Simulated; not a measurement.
## Single-point calculation, with input and output: InPH₆ (charge +1)

InPH₆, charge +1, multiplicity 2, computed with wB97M-V/def2-SVP, UKS, core potentials def2-SVP.

The run did not end well. The geometry is that of the parent species in another charge or spin state. The geometry comes from this level: PBE0-D4/def2-TZVP.

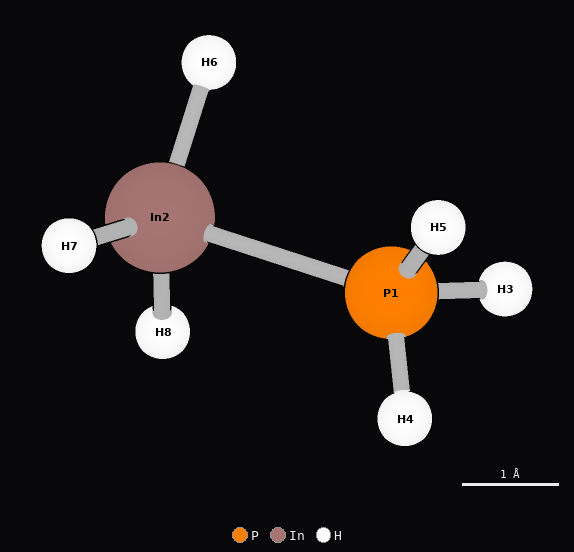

*The structure as given in the input (ball-and-stick view, seen at a tilt; atoms are numbered from 1 in the order of the input). Sticks mark near contacts.*

Bond lengths as drawn: H–In 1.73 Å, H–P 1.41 Å and In–P 2.78 Å.

**Input**
```yaml
crystal:
  periodic: [false, false, false]
  atoms:
    - {symbol: P, position_ang: [-0.593300, 0.062600, -1.026600]}
    - {symbol: In, position_ang: [0.822000, -0.099900, 1.362800]}
    - {symbol: H, position_ang: [-1.997500, -0.077200, -1.021800]}
    - {symbol: H, position_ang: [-0.318900, -0.855700, -2.062100]}
    - {symbol: H, position_ang: [-0.526800, 1.240500, -1.800800]}
    - {symbol: H, position_ang: [0.023300, 1.240800, 2.111900]}
    - {symbol: H, position_ang: [2.376100, 0.140700, 0.638900]}
    - {symbol: H, position_ang: [0.307400, -1.708800, 1.741800]}
basis:
  gaussian:
    orbitals: def2-SVP
total_charge: 1
magnetization:
  spin_polarized: true
  initial_magnetization: 1
hamiltonian:
  xc: {name: wB97M-V}
accuracy: high
output:
  orbitals: {seedname: orbitals}
```

Run on 1 thread of Intel Xeon (Sapphire Rapids), 192 GiB of memory available, shared host.

Run as:
```bash
dft run run.yaml --threads 1 --pin off --max-ram 3480MiB --events-out events.jsonl --progress --plain --runs-dir runs
```

**The program's output**
```
Functional definition: wB97M-V
  name "wB97M-V"
  parameter omega = 0.3/bohr
  parameter cx = 0.15
  parameter cx01 = 1.007
  parameter cx10 = 0.259
  parameter css00 = 0.443
  parameter css04 = -1.437
  parameter css10 = -4.535
  parameter css20 = -3.390
  parameter css43 = 4.278
  parameter cos00 = 1.000
  parameter cos10 = 1.358
  parameter cos20 = 2.924
  parameter cos21 = -8.812
  parameter cos60 = -1.390
  parameter cos61 = 9.142
  parameter b = 6.0
  parameter c = 0.01
  gx(w, u) = 1 - cx + cx01*u + cx10*w
  gss(w, u) = css00 + css04*u^4 + css10*w + css20*w^2 + css43*w^4*u^3
  gos(w, u) = cos00 + cos10*w + (cos20 + cos21*u)*w^2 + (cos60 + cos61*u)*w^6
  exchange = spin_sum(e_x_unif_sr(omega)*gx(b97_w, b97_u_x)) + cx*exact_x_sr(omega) + exact_x_lr(omega)
  correlation = spin_sum(e_c_pw_mod_same_spin*gss(b97_w, b97_u_same))
      + integral(e_c_pw_mod_opposite_spin*gos(b97_w_opposite, b97_u_opposite)) + vv10(b, c)
1767 factors; integrals over basis functions are off by at most 4.0e-9 eV
388 factors; integrals over basis functions are off by at most 2.5e-9 eV
mean field evaluation 1: about -14542.2208 eV, gradient 1.1e1 eV
mean field evaluation 2: about -14543.1654 eV, gradient 5.4e0 eV
mean field evaluation 4: about -14543.3481 eV, gradient 2.9e-1 eV
mean field evaluation 8: about -14543.4062 eV, gradient 4.2e-2 eV
mean field evaluation 16: about -14543.4063 eV, gradient 3.3e-3 eV
mean field evaluation 32: about -14543.4066 eV, gradient 3.8e-4 eV
```

**Outcome**

- outcome: stopped at the time limit
- wall time: 5.5 min
- peak memory: 1 GiB

**What went wrong**

The run was cut off by its time limit, so the output is incomplete.
